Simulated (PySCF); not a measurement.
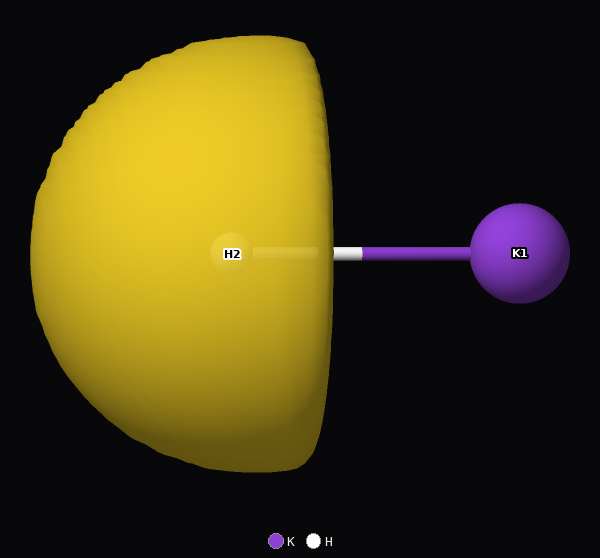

Figure 1: KH. Isosurface of the ELF at 0.85 (yellow), seen from one side. Only the valence region is drawn (cores and ρ < 0.01 e/Å³ removed).

All numbers below come from PySCF 2.14.0, PBE0/6-311G(d,p), non-relativistic, at a bond length of 2.240 Å.

```xyz
2

K     0.0000    0.0000   -0.0565
H     0.0000    0.0000    2.1835
```

**What do the ELF domains correspond to?**

The ELF exceeds this value in one region around a hydrogen nucleus.

Values along some short contacts:
K–H (2.24 Å): the ELF climbs to about 1 towards the hydrogen.
